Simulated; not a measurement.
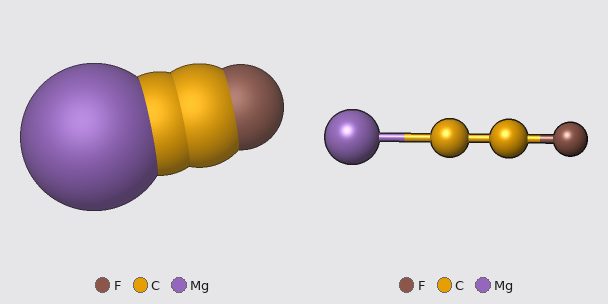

Two views of one molecule.

State: neutral, doublet. The geometry was computed by an optimisation with PBE-D4/def2-SVP. No frequency run is at hand to confirm it as a minimum.

Identify the structure.

Formula C₂FMg. The point group is C∞v. It is an open-shell species. All atoms lie on one line. Coordination: 2 C linear.

Run time: the run behind this (4 atoms in its input) took 14 s of wall time on 2 threads of Arm Neoverse N1. The host was shared, and the program was a development build.
